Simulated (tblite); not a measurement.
Geometry relaxation of C$_{6}$H$_{11}$Ge (charge +1) (part 1 of 2)

The run: geometry relaxation of C$_{6}$H$_{11}$Ge, charge +1. Method and program: GFN2-xTB geometry optimisation, gas phase (tblite 0.8.0).

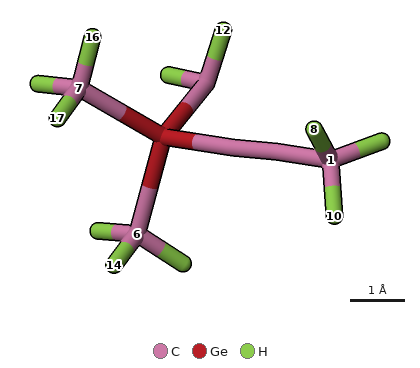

The starting structure (stick view, seen at a tilt; atoms are numbered from 1 in the order of the input). Sticks mark near contacts.

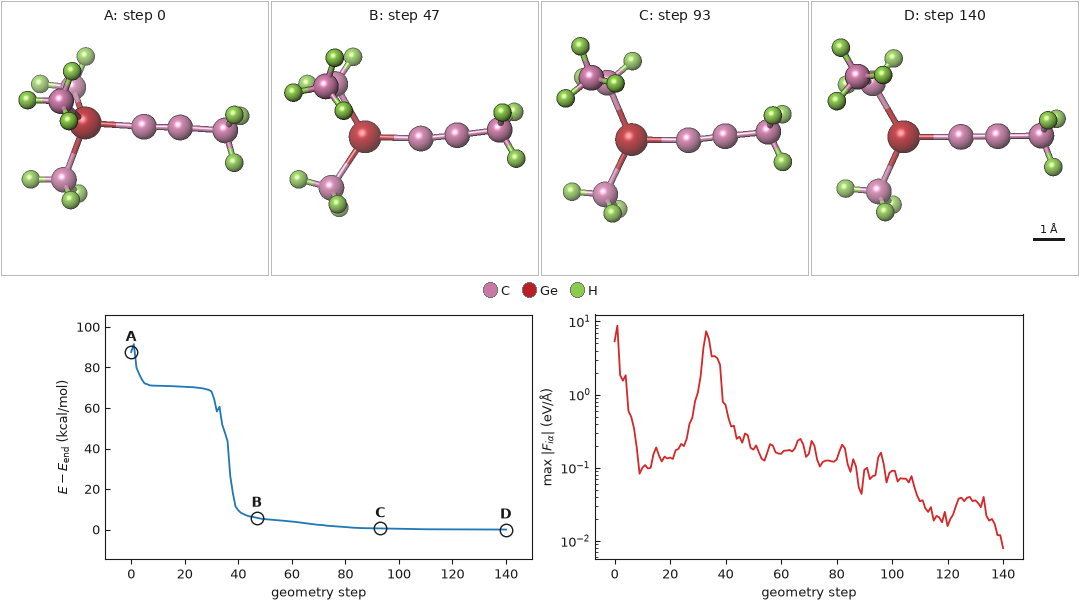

Frames of the relaxation (ball-and-stick view, seen at a tilt) above the curves, on which the letters mark them (steps are counted from 0).

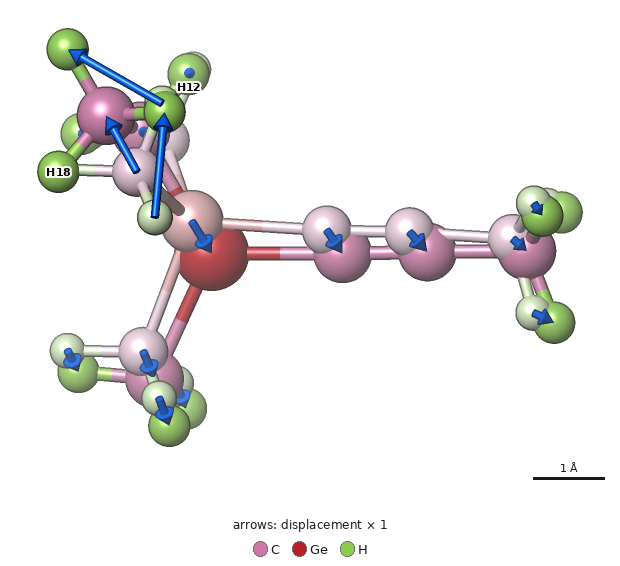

Start (faint) and end (solid) with the displacements as blue arrows, at true length (ball-and-stick view, seen at a tilt). The two geometries are laid on each other by the best rigid fit. After 140 geometry steps the energy has fallen by 87.6 kcal/mol. Largest force component: 5.3 eV/Å at the start, 0.008 eV/Å at the end. The largest move after the best rigid fit is that of H16, 1.63 Å. By element the largest moves are H 1.63 Å, C 1.48 Å, Ge 0.61 Å. Distances before and after: C5–C7 3.278 → 1.527 Å, Ge4–C7 1.973 → 2.936 Å, C1–C2 1.473 → 1.427 Å, C3–Ge4 1.927 → 1.882 Å. New bonds form: C5–C7 (3.28 → 1.53 Å). Bonds break: Ge4–C7 (1.97 → 2.94 Å). Among the angles that change: C5–Ge4–C6 109.1° → 125.7°, C3–Ge4–C5 108.2° → 118.6°, C3–Ge4–C6 107.6° → 115.6°. (Atoms are counted from 1 in the order of the input.)

The input and output of the run follow.

## Input file
```
{"job": {"kind": "relax", "xc": "GFN2-xTB", "basis": "xTB"}, "charge": 1, "multiplicity": 1}
C      3.727900     0.194600    -0.273600
C      2.258400     0.136900    -0.188900
C      1.086000     0.059900    -0.075100
Ge    -0.835800    -0.024800     0.035100
C     -1.471500    -1.348500    -1.285500
C     -1.308300    -0.654700     1.874500
C     -1.583500     1.772100    -0.288500
H      4.021500     1.179700    -0.661000
H      4.087400    -0.588800    -0.933800
H      4.152300     0.066100     0.720900
H     -2.558000    -1.433000    -1.271500
H     -1.188400    -1.044100    -2.298100
H     -0.852500    -1.613700     2.110300
H     -0.944900     0.053600     2.622000
H     -2.381700    -0.740200     1.985200
H     -1.339700     2.115800    -1.254500
H     -1.190900     2.488900     0.442100
H     -2.669800     1.739400    -0.187200
```

The first line tells a small driver script what to run in tblite; the rest is the geometry in Å.

Run as:
```bash
OMP_NUM_THREADS=1 python <driver script> task.json out
```

## Output
```
step      E/eV     max force
  0    -537.03444    5.357
  1    -536.86549    8.806
  2    -537.37387    1.890
  3    -537.50508    1.555
  4    -537.62301    1.846
  5    -537.70421    0.713
  6    -537.72328    0.636
  7    -537.74745    0.348
  8    -537.75242    0.191
  9    -537.75455    0.103
 10    -537.75596    0.115
 11    -537.75716    0.114
 12    -537.75826    0.101
 13    -537.75961    0.107
 14    -537.76145    0.154
 15    -537.76388    0.191
 16    -537.76661    0.154
 17    -537.76924    0.131
 18    -537.77178    0.165
 19    -537.77430    0.185
 20    -537.77675    0.184
 21    -537.77932    0.149
 22    -537.78244    0.193
 23    -537.78660    0.242
 24    -537.79190    0.240
 25    -537.79795    0.218
 26    -537.80477    0.271
 27    -537.81548    0.405
 28    -537.82994    0.495
 29    -537.84342    0.838
 30    -537.87730    1.090
 31    -538.03948    1.795
 32    -538.30706    4.457
 33    -538.20556    7.736
 34    -538.58660    6.002
 35    -538.75682    3.476
 36    -538.94193    3.501
 37    -539.68063    3.157
 38    -540.05825    2.557
 39    -540.34322    0.983
 40    -540.42129    0.723
 41    -540.47458    0.628
 42    -540.50229    0.442
 43    -540.52944    0.420
 44    -540.54743    0.281
 45    -540.55773    0.274
 46    -540.56976    0.242
 47    -540.58242    0.301
 48    -540.59636    0.285
 49    -540.60623    0.199
 50    -540.61185    0.180
 51    -540.61582    0.204
 52    -540.62039    0.169
 53    -540.62523    0.138
 54    -540.62960    0.149
 55    -540.63358    0.204
 56    -540.63844    0.249
 57    -540.64482    0.224
 58    -540.65147    0.203
 59    -540.65704    0.175
 60    -540.66181    0.193
 61    -540.66714    0.199
 62    -540.67478    0.199
 63    -540.68359    0.199
 64    -540.69107    0.204
 65    -540.69766    0.216
 66    -540.70467    0.258
 67    -540.71276    0.266
 68    -540.72058    0.233
 69    -540.72668    0.172
 70    -540.73102    0.203
 71    -540.73519    0.257
 72    -540.74065    0.222
 73    -540.75029    0.159
 74    -540.75415    0.127
 75    -540.75921    0.161
 76    -540.76289    0.152
 77    -540.76630    0.139
 78    -540.76992    0.179
 79    -540.77432    0.174
 80    -540.77967    0.149
 81    -540.78522    0.231
 82    -540.79025    0.231
 83    -540.79404    0.192
 84    -540.79720    0.148
 85    -540.79996    0.111
 86    -540.80174    0.140
 87    -540.80261    0.113
 88    -540.80324    0.061
 89    -540.80377    0.051
 90    -540.80482    0.101
 91    -540.80551    0.105
 92    -540.80638    0.087
 93    -540.80708    0.102
 94    -540.80802    0.110
 95    -540.80937    0.148
 96    -540.81114    0.167
 97    -540.81279    0.119
 98    -540.81396    0.079
 99    -540.81495    0.092
100    -540.81594    0.105
101    -540.81728    0.100
102    -540.81851    0.086
103    -540.81969    0.080
104    -540.82091    0.074
105    -540.82232    0.078
106    -540.82372    0.079
107    -540.82501    0.083
108    -540.82604    0.063
109    -540.82669    0.062
110    -540.82706    0.045
111    -540.82725    0.043
112    -540.82744    0.033
113    -540.82762    0.030
114    -540.82782    0.031
115    -540.82793    0.023
116    -540.82807    0.024
117    -540.82817    0.024
118    -540.82829    0.024
119    -540.82840    0.027
120    -540.82849    0.019
121    -540.82856    0.023
122    -540.82865    0.024
123    -540.82877    0.033
124    -540.82896    0.044
125    -540.82922    0.052
126    -540.82958    0.045
127    -540.83002    0.049
128    -540.83051    0.049
129    -540.83101    0.048
130    -540.83153    0.047
131    -540.83204    0.049
132    -540.83244    0.042
133    -540.83270    0.049
134    -540.83289    0.024
135    -540.83301    0.021
136    -540.83309    0.021
137    -540.83316    0.020
138    -540.83323    0.015
139    -540.83327    0.013
140    -540.83329    0.009
```

## Trajectory as extended XYZ (Å, eV, eV/Å), 12 of the 141 frames kept, from step=0 to step=140
```
18
Properties=species:S:1:pos:R:3:forces:R:3 step=0 energy=-537.03444
C     3.7279    0.1946   -0.2736   -1.3790   0.2840   0.0770
C     2.2584    0.1369   -0.1889    5.3420   0.2300  -0.3280
C     1.0860    0.0599   -0.0751   -4.3310  -0.1480   0.1490
Ge   -0.8358   -0.0248    0.0351    1.1220  -1.3460   1.2440
C    -1.4715   -1.3485   -1.2855   -0.7520   2.3550  -0.5580
C    -1.3083   -0.6547    1.8745    0.2180   0.2660   0.1170
C    -1.5835    1.7721   -0.2885   -0.9590   0.4560   0.5610
H     4.0215    1.1797   -0.6610   -0.0370  -0.2730   0.0440
H     4.0874   -0.5888   -0.9338    0.0210  -0.0070  -0.0720
H     4.1523    0.0661    0.7209   -0.0190  -0.0090  -0.0030
H    -2.5580   -1.4330   -1.2715    0.1350  -0.6530   0.1420
H    -1.1884   -1.0441   -2.2981    0.3180  -0.8700   0.0680
H    -0.8525   -1.6137    2.1103    0.0320  -0.0220  -0.2140
H    -0.9449    0.0536    2.6220   -0.0520   0.0140  -0.1110
H    -2.3817   -0.7402    1.9852   -0.1750   0.0010  -0.0690
H    -1.3397    2.1158   -1.2545    0.3030   0.2870  -1.1090
H    -1.1909    2.4889    0.4421    0.1240  -0.4960   0.0430
H    -2.6698    1.7394   -0.1872    0.0890  -0.0690   0.0190
18
Properties=species:S:1:pos:R:3:forces:R:3 step=13 energy=-537.75961
C     3.7206    0.1993   -0.2720    0.0400   0.0070  -0.0060
C     2.2956    0.1461   -0.1946   -0.0040   0.0070   0.0020
C     1.0862    0.0776   -0.1279    0.0700   0.0190  -0.0240
Ge   -0.7775   -0.0537    0.1087    0.0040  -0.0690  -0.0660
C    -1.5761   -1.0472   -1.3262   -0.0020   0.0040   0.0080
C    -1.3171   -0.6552    1.9080   -0.0280  -0.0240   0.1000
C    -1.6109    1.7614   -0.3013   -0.0030  -0.0270  -0.0120
H     4.0279    1.1723   -0.6572    0.0130   0.0060  -0.0200
H     4.0908   -0.5844   -0.9313    0.0060   0.0030  -0.0220
H     4.1618    0.0691    0.7161   -0.0290  -0.0020   0.0200
H    -2.5663   -1.4792   -1.2533    0.0020   0.0890  -0.0130
H    -1.1253   -1.1453   -2.3064   -0.0080   0.0090   0.0560
H    -0.8626   -1.6196    2.1139    0.0200  -0.0580  -0.0150
H    -0.9573    0.0581    2.6434    0.0110   0.0600   0.0400
H    -2.3957   -0.7405    1.9869   -0.0700   0.0110  -0.0390
H    -1.3309    2.0864   -1.2963    0.0070  -0.0120  -0.0060
H    -1.1673    2.4052    0.4546   -0.0290  -0.0050  -0.0170
H    -2.6875    1.7087   -0.1926   -0.0010  -0.0160   0.0140
18
Properties=species:S:1:pos:R:3:forces:R:3 step=25 energy=-537.79795
C     3.7773    0.2292   -0.3033    0.1230  -0.0040  -0.0130
C     2.3551    0.1780   -0.2411   -0.1620  -0.0460   0.0070
C     1.1488    0.0859   -0.1561    0.1600  -0.0400   0.0150
Ge   -0.6813   -0.1253    0.1755   -0.1980  -0.0500   0.0770
C    -1.6018   -0.9620   -1.2728    0.0220   0.0230   0.0530
C    -1.3366   -0.6644    1.9553   -0.0700  -0.0280   0.1010
C    -1.6320    1.6315   -0.3411   -0.0090  -0.0210  -0.0400
H     4.1306    1.1814   -0.6924   -0.0620   0.1240   0.0360
H     4.1604   -0.5510   -0.9575   -0.0140  -0.1090  -0.0010
H     4.1564    0.0829    0.7067    0.1590   0.0160  -0.0010
H    -2.6760   -1.0949   -1.3071    0.0480   0.0510   0.0770
H    -1.1148   -1.1364   -2.2219   -0.0180   0.1350  -0.1150
H    -0.9512   -1.6455    2.2197    0.0510  -0.0250  -0.0570
H    -1.0358    0.0404    2.7242    0.0650   0.0830  -0.0140
H    -2.4214   -0.7091    1.9205   -0.0660  -0.0080  -0.0020
H    -1.3532    1.9689   -1.3308   -0.0530  -0.0160  -0.0400
H    -1.2115    2.2969    0.4109    0.0220  -0.0420  -0.0200
H    -2.7047    1.5527   -0.2160    0.0020  -0.0430  -0.0650
18
Properties=species:S:1:pos:R:3:forces:R:3 step=38 energy=-540.05825
C     3.8721    0.2598   -0.3248    0.5060   0.0450   0.2350
C     2.5042    0.0346   -0.0254    1.4570   0.0970  -0.1600
C     1.3544   -0.2287    0.1957   -0.6960  -0.0670   0.2920
Ge   -0.4389   -0.5772    0.4006   -1.5980  -0.5040  -0.4890
C    -1.6161   -0.2234   -1.1582   -2.0580  -0.4480  -0.4930
C    -1.4127   -0.6988    2.1032    0.4950  -0.0720   0.7550
C    -1.7762    1.2727   -0.8078   -0.0430   0.1220  -0.0480
H     4.0052    1.2611   -0.7231   -0.0050   0.0290  -0.2900
H     4.2105   -0.5073   -1.0154   -0.0100   0.0830  -0.3370
H     4.5341    0.1854    0.5406   -0.2850  -0.0170   0.2280
H    -2.7505   -0.6082   -1.1449    2.5520  -0.0100   0.1560
H    -1.2431   -0.4457   -2.1756    0.0560   0.2570   0.6440
H    -1.0950   -1.6834    2.4829   -0.1210   0.3340   0.3010
H    -1.0648    0.1057    2.7935   -0.3170  -0.6610  -0.3390
H    -2.5048   -0.7225    2.0219    0.3080   0.1970  -0.2170
H    -1.6228    1.9330   -1.6449    0.1600   0.1050  -0.2930
H    -1.1609    1.6385    0.0269    0.2240  -0.0250  -0.1740
H    -2.7862    1.3635   -0.4728   -0.6250   0.5350   0.2290
```

Timing: the GFN2-xTB geometry optimisation behind this (18 atoms in its input) took 1.7 s (wall time) on one thread of Arm Neoverse N1. The host was shared with other jobs, which can slow a run.
